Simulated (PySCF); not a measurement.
**HF/STO-3G run of AgH (SMILES [AgH])**

Aim: the energy change on altering one bond length of AgH at HF/STO-3G, from 2 runs. Input form: a Python script.

The calculation is run with PySCF 2.14.0.

2 further runs of the same task are left out: 2 set aside as unsound or not needed.

### 1 The structure to begin with

AgH has 2 atoms, charge 0, and is taken as a singlet. SMILES: `[AgH]`. Geometry: the measured bond length.

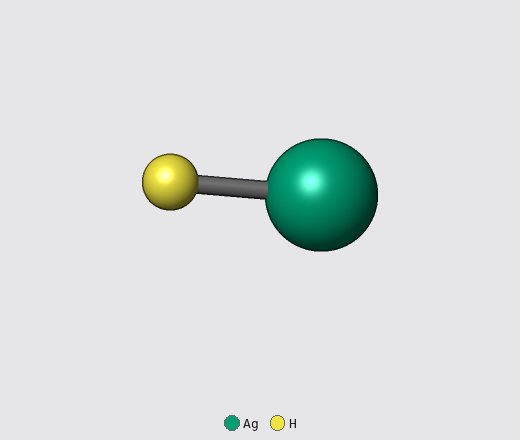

Viewed from a chosen angle; silver teal, hydrogen yellow.

### 2 The energy at HF/STO-3G

input.xyz reads:

```xyz
2
AgH
Ag     0.000000     0.000000     0.000000
H      0.000000     0.000000     1.618100
```

calc.py reads:

```python
from pyscf import gto, scf

mol = gto.M(
    atom='input.xyz',
    max_memory=1860,
    verbose=3,
    basis='sto-3g',
    spin=0,
)

mf = scf.RHF(mol)
mf.conv_tol = 1e-10
mf.kernel()
if not mf.converged:
    mf = mf.newton().run(mf.mo_coeff, mf.mo_occ)

etot = mf.e_tot
print('E(%s) = %.9f' % ('HF', etot))
```

Run with:

```sh
OMP_NUM_THREADS=1 python calc.py
```

The program printed:

```text
converged SCF energy = -5147.05312962871
E(HF) = -5147.053129629
```

It took 0.73 s on 1 thread of Arm Neoverse V1, shared host; peak memory 0.12 GiB.

### 3 The distorted shape at the same level

input.xyz reads:

```xyz
2
AgH
Ag     0.000000     0.000000    -0.242700
H      0.000000     0.000000     1.618100
```

calc.py reads:

```python
from pyscf import gto, scf

molecule = gto.Mole()
molecule.atom = 'input.xyz'
molecule.basis = 'sto-3g'
molecule.max_memory = 1860
molecule.verbose = 4
molecule.build()

calc0 = scf.RHF(molecule)
calc0.conv_tol = 1e-10
calc0.kernel()
if not calc0.converged:
    calc0 = calc0.newton().run(calc0.mo_coeff, calc0.mo_occ)

etot = calc0.e_tot
print('E = %.10f Eh' % etot)
```

Run with:

```sh
OMP_NUM_THREADS=1 python calc.py
```

The program printed:

```text
PySCF version 2.14.0

[INPUT] num. atoms = 2
[INPUT] num. electrons = 48
[INPUT] charge = 0
[INPUT] spin (= nelec alpha-beta = 2S) = 0
[INPUT] symmetry False subgroup None
[INPUT] Mole.unit = angstrom
[INPUT] Symbol           X                Y                Z      unit          X                Y                Z       unit  Magmom
[INPUT]  1 Ag     0.000000000000   0.000000000000  -0.242700000000 AA    0.000000000000   0.000000000000  -0.458636530432 Bohr   0.0
[INPUT]  2 H      0.000000000000   0.000000000000   1.618100000000 AA    0.000000000000   0.000000000000   3.057765842159 Bohr   0.0

nuclear repulsion = 13.3659334228504
number of shells = 12
number of NR pGTOs = 84
number of NR cGTOs = 28
basis = sto-3g
ecp = {}

******** <class 'pyscf.scf.hf.RHF'> ********
method = RHF
initial guess = minao
damping factor = 0
level_shift factor = 0
DIIS = <class 'pyscf.scf.diis.CDIIS'>
diis_start_cycle = 1
diis_space = 8
diis_damp = 0
SCF conv_tol = 1e-10
SCF conv_tol_grad = None
SCF max_cycles = 50
direct_scf = True
direct_scf_tol = 1e-13
Set gradient conv threshold to 1e-05
Initial guess from minao.
init E= -5134.86696495809
  HOMO = -0.388518940271284  LUMO = -0.139820185348129  gap/eV = 6.76744
cycle= 1 E= -5146.90119578323  delta_E=  -12  |g|= 0.242  |ddm|= 1.14
  HOMO = -0.0053442468495766  LUMO = 0.177531506731641  gap/eV = 4.97630
cycle= 2 E= -5146.95995270126  delta_E= -0.0588  |g|= 0.111  |ddm|= 0.811
  HOMO = -0.0919865025421256  LUMO = 0.1776261049373  gap/eV = 7.33653
cycle= 3 E= -5146.9918695648  delta_E= -0.0319  |g|= 0.102  |ddm|= 0.527
  HOMO = -0.197996963690403  LUMO = 0.184767352875571  gap/eV = 10.41555
cycle= 4 E= -5147.01917955353  delta_E= -0.0273  |g|= 0.0316  |ddm|= 0.755
  HOMO = -0.19538589558568  LUMO = 0.160713887701689  gap/eV = 9.68997
cycle= 5 E= -5147.02031353271  delta_E= -0.00113  |g|= 0.00987  |ddm|= 0.123
  HOMO = -0.210385985873818  LUMO = 0.164107316640847  gap/eV = 10.19048
cycle= 6 E= -5147.02048412399  delta_E= -0.000171  |g|= 0.00356  |ddm|= 0.0648
  HOMO = -0.206551207642836  LUMO = 0.161796845915796  gap/eV = 10.02326
cycle= 7 E= -5147.02050788309  delta_E= -2.38e-05  |g|= 0.000844  |ddm|= 0.0195
  HOMO = -0.206714551545471  LUMO = 0.16197901731806  gap/eV = 10.03266
cycle= 8 E= -5147.02050942467  delta_E= -1.54e-06  |g|= 0.000288  |ddm|= 0.00569
  HOMO = -0.207176294951579  LUMO = 0.162139178794588  gap/eV = 10.04959
cycle= 9 E= -5147.020509557  delta_E= -1.32e-07  |g|= 3.04e-05  |ddm|= 0.00197
  HOMO = -0.207172056566688  LUMO = 0.162142365395894  gap/eV = 10.04956
cycle= 10 E= -5147.0205095581  delta_E= -1.1e-09  |g|= 1.46e-05  |ddm|= 0.000102
  HOMO = -0.207145301311026  LUMO = 0.16212922392657  gap/eV = 10.04847
cycle= 11 E= -5147.0205095584  delta_E= -2.97e-10  |g|= 5.2e-07  |ddm|= 8.25e-05
  HOMO = -0.207144400894906  LUMO = 0.162128812446511  gap/eV = 10.04844
cycle= 12 E= -5147.02050955841  delta_E= -4.55e-12  |g|= 1.99e-08  |ddm|= 3.18e-06
  HOMO = -0.207144418987533  LUMO = 0.162128838769471  gap/eV = 10.04844
Extra cycle  E= -5147.02050955839  delta_E= 1.09e-11  |g|= 1.26e-08  |ddm|= 6.94e-08
converged SCF energy = -5147.02050955839
E = -5147.0205095584 Eh
```

It took 0.73 s on 1 thread of Arm Neoverse V1, shared host; peak memory 0.12 GiB.

### 4 What came out

At HF/STO-3G:

```
                                                          quantity           value
                                         first shape: total energy  -5147.05313 Eh
                                        first shape: dipole moment          1.96 D
                                          first shape: HOMO energy        -5.51 eV
                                          first shape: LUMO energy         4.62 eV
                                        first shape: HOMO–LUMO gap        10.12 eV
                                     distorted shape: total energy  -5147.02051 Eh
                                    distorted shape: dipole moment          2.08 D
                                      distorted shape: HOMO energy        -5.64 eV
                                      distorted shape: LUMO energy         4.41 eV
                                    distorted shape: HOMO–LUMO gap        10.05 eV
energy change with the Ag1–H2 bond stretched from 1.618 to 1.861 Å        0.888 eV
```

What this shows: With the Ag1–H2 bond stretched from 1.618 to 1.861 Å the energy rises by 0.89 eV (20.5 kcal/mol). The first shape isn't relaxed at this level, so the change isn't measured from a minimum. The minimal basis adds a large error of its own. Relativity is left out (first shape) although the molecule holds a heavy atom. Relativity is left out (distorted shape) although the molecule holds a heavy atom.
